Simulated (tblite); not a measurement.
# C5H9BF3P: the cost of one run

The runs use tblite 0.8.0 and PySCF 2.14.0, with density-fitted response routines of our own; the level of theory stands in each step. All values are computed, except where a source is named. Atoms count from 0, in the outputs and in this text.

**1. The molecule as given**

19 atoms, charge 0, multiplicity 1; geometry from: force field or distance geometry start.

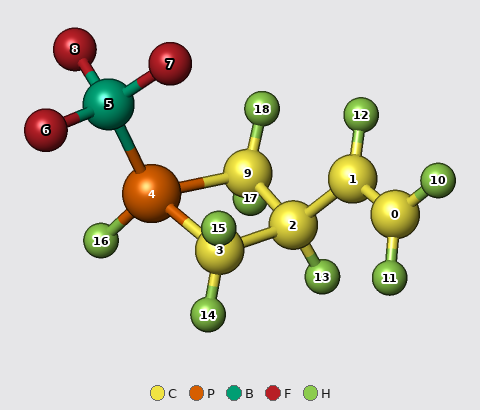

As it starts; carbon yellow, phosphorus orange, boron teal, fluorine red, hydrogen green, atoms numbered.

**2. Optimising the geometry with GFN2-xTB**

The job: settings as JSON, then the geometry in Å.

```
{"job": {"kind": "relax", "xc": "GFN2-xTB", "basis": "xTB"}, "charge": 0, "multiplicity": 1}
C     -2.466000     1.002800    -1.245100
C     -1.730900     0.756300    -0.177600
C     -1.014800    -0.578600    -0.003000
C      0.171700    -0.728400    -0.961500
P      1.387300    -0.872200     0.387300
B      2.506100     0.651200     0.505400
F      3.521900     0.599400    -0.539600
F      1.723900     1.865100     0.354100
F      3.164200     0.662500     1.810200
C     -0.178700    -0.668900     1.272900
H     -2.983400     1.958900    -1.343300
H     -2.590400     0.263700    -2.030500
H     -1.651400     1.514100     0.613200
H     -1.729000    -1.429800    -0.086300
H      0.113200    -1.669900    -1.535600
H      0.366200     0.154200    -1.578900
H      1.963600    -2.145800     0.512100
H     -0.414200    -1.582100     1.860900
H     -0.169200     0.256600     1.895600
```

Command:

```console
> OMP_NUM_THREADS=1 python probes_run.py task.json out
```

This one command runs all jobs of the session in turn.

**Question.** How long does this first job take on 1 thread of Arm Neoverse V1, shared host?

About 1 s.
